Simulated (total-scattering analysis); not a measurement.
# Neighbours and bond angles in amorphous Ta₂O₅

63 atoms of amorphous Ta₂O₅ at 300 K were simulated by ab initio molecular dynamics, DFT, PBE, plane waves, PAW, Langevin thermostat, no spin, fixed volume, run in the unnamed code. The density is 7.20 g/cm³, the mean pressure 0.8 GPa. All curves are averages over 1.7 ps. That is long enough for bond lengths and angles, too short for slow changes of the network. How it was made: atoms packed at random with minimum distances, then run at 3000, 1860 and 990 K in turn at this level with a cheaper basis. A quench of picoseconds leaves more of the melt's disorder than a real glass has.

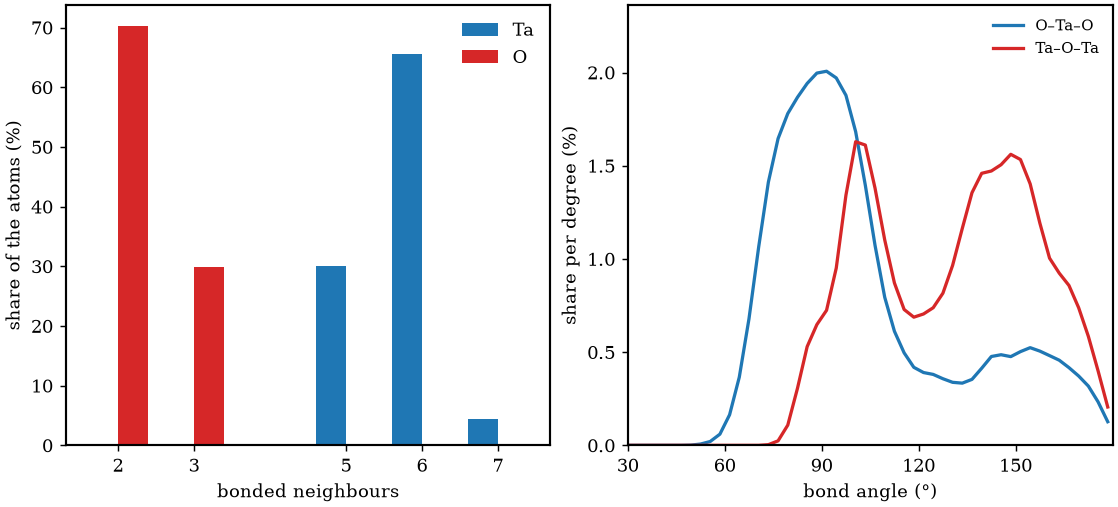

Two atoms count as bonded up to 2.82 Å for Ta–O, the first minimum of their pair function; no other pairs are counted. 66 % of the Ta atoms have six neighbours (5.74 on average). 70 % of the O atoms have two neighbours (2.30 on average). The O–Ta–O angle is most common between 76° and 100°. Four in five Ta–O–Ta angles lie between 95° and 162°.

The run (unnamed code, dynamics of 1500 steps, PBE, Ta2O5, 63 atoms, k-mesh 1×1×1, cutoff 420 eV) took 5.9 min on 1 × NVIDIA GB200 (shared by up to 3 runs) with 16 threads of Arm Neoverse V2, shared host.
